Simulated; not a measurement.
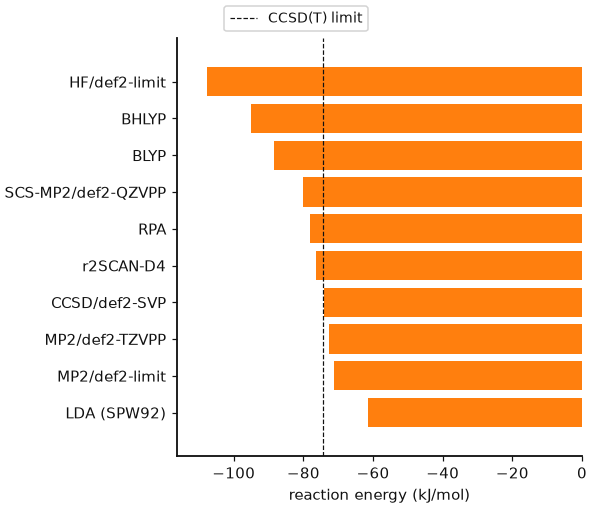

Electronic reaction energy of CH₇SSbSi ([SiH3][CH](S)[SbH2]) + CH₂F₂O (OC(F)F) → CH₄F₂OSi (FC(F)O[SiH3]) + CH₅SSb (S[CH2][SbH2]) (SMILES in brackets) at several levels (functionals in def2-TZVPP unless a basis is named), isolated molecules at PBE0-D4 triple-zeta geometries, minima by their frequencies, no zero-point or thermal terms. The line is frozen-core CCSD(T) at the basis limit (MP2 extrapolated from triple and quadruple zeta, plus CCSD(T) less MP2 in a smaller set). RPA holds a correlation term that converges slowly with the basis, so part of the distance to the limit is basis error. No dispersion term is added to BHLYP and BLYP. The distance of SCS-MP2/def2-QZVPP, CCSD/def2-SVP and MP2/def2-TZVPP to the limit includes basis error. Core potentials past Kr.

### What range do the values span, the line included?

From −107.7 kJ/mol (HF/def2-limit) to −61.4 kJ/mol (LDA (SPW92)).

### What do zero-point energy and temperature add?

Zero-point change 0.4 kJ/mol; at 298.15 K and 1 bar the CCSD(T) limit plus thermal terms gives an enthalpy of reaction of −73.7 and a free energy of −78.4 kJ/mol (harmonic PBE0-D4 modes, ideal gas).

Known limits of this run: outer-core shells are correlated without core-valence functions, which makes the correlated values less sure; spin-orbit coupling is left out, and with Sb it can shift these values; one conformer of each flexible molecule.
